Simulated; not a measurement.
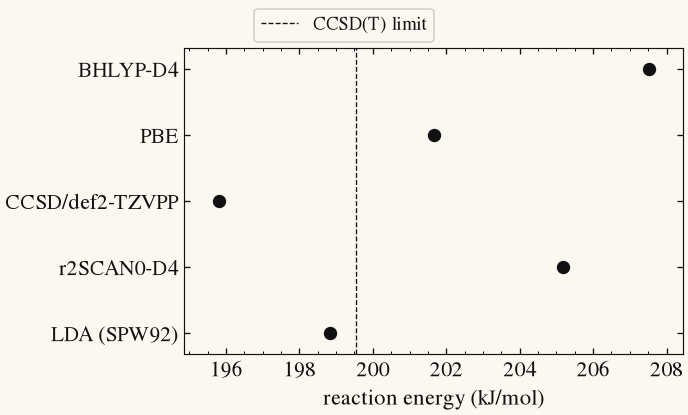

Electronic reaction energy of ZrCl₄ ([Cl][Zr]([Cl])([Cl])[Cl]) + CH₄ (C) → CH₃Cl₃Zr ([CH3][Zr]([Cl])([Cl])[Cl]) + HCl (Cl) (SMILES in brackets) at several levels (functionals in def2-TZVPP unless a basis is named), isolated molecules at PBE0-D4 triple-zeta geometries, minima by their frequencies, no zero-point or thermal terms. The line is frozen-core CCSD(T) at the basis limit (MP2 extrapolated from triple and quadruple zeta, plus CCSD(T) less MP2 in a smaller set). No dispersion term is added to PBE. The distance of CCSD/def2-TZVPP to the limit includes basis error. Core potentials past Kr.

Which level comes closest to the line (CCSD(T) limit), and which misses most?

Closest LDA (SPW92) (198.8 kJ/mol), against 199.5 kJ/mol; farthest BHLYP-D4 (207.5 kJ/mol).

Give the values.

| level | kJ/mol | less CCSD(T) limit |
| --- | --- | --- |
| BHLYP-D4 | 207.5 | 8.0 |
| PBE | 201.7 | 2.1 |
| CCSD/def2-TZVPP | 195.8 | −3.7 |
| r2SCAN0-D4 | 205.2 | 5.6 |
| LDA (SPW92) | 198.8 | −0.7 |
| CCSD(T) limit | 199.5 | 0.0 |

Known limits of this run: outer-core shells are correlated without core-valence functions, which makes the correlated values less sure.
